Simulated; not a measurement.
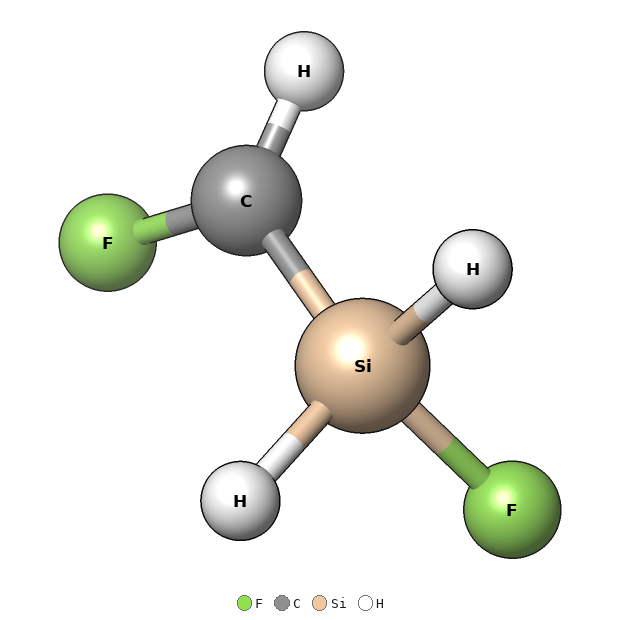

Charge −1, singlet. The geometry was computed by an optimisation with PBE0-D4/def2-TZVPD. No frequency run is at hand to confirm it as a minimum. Method: RKS PBE-D4/def2-TZVPPD.

Give the dispersion correction at this level.

Answer. −12.4 kJ/mol.

Time and hardware: the PBE-D4/def2-TZVPPD run behind this (7 atoms in its input) took 2.2 s of wall time on 2 threads of Arm Neoverse V2. The host was shared with other jobs. The program was a development build.
